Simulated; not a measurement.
```xyz
9

Al   -0.8398   -0.9797   -0.8481
C     0.6337    0.6083    1.0706
S    -1.6831   -2.5260    0.1120
H     0.0678   -0.3194    1.2423
O    -0.2508    0.2077   -1.8763
H     1.0141    0.9086    2.0470
H    -0.0070    1.3975    0.6773
H     1.4704    0.4411    0.3930
H    -0.4054    0.2621   -2.8179
```

The product side of a reaction path; geometry: PBE0-D4/def2-TZVP.

Computed with RKS PBE0-D4/def2-TZVPP.

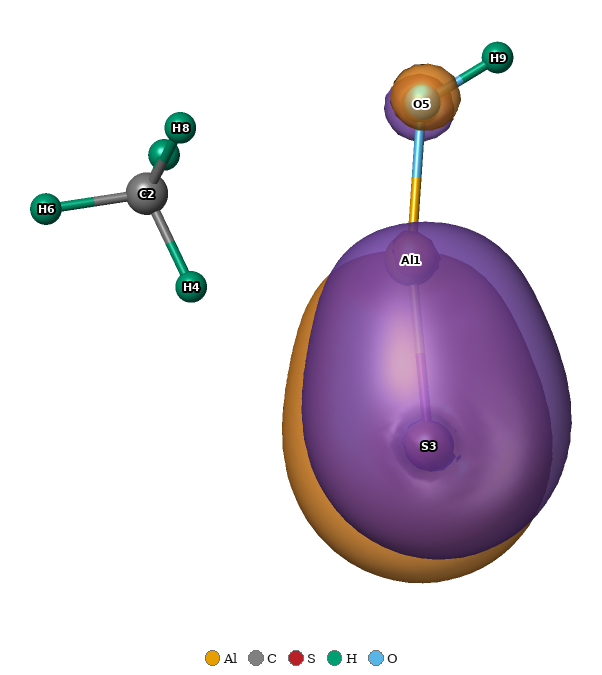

AlHOS···CH4. The HOMO−1 at ±0.08 Å⁻³ᐟ² (orange and purple are the two phases), seen at a tilt.

**Where does this orbital lie, and at what energy?**

It lies mainly on S3 (about 80 %) and Al1 (about 20 %). Its energy is −6.77 eV.

Timing: the PBE0-D4/def2-TZVPP run behind this (9 atoms in its input) took 2.3 s of wall time on 4 threads of Arm Neoverse V1. The host was shared, and the program was a development build.
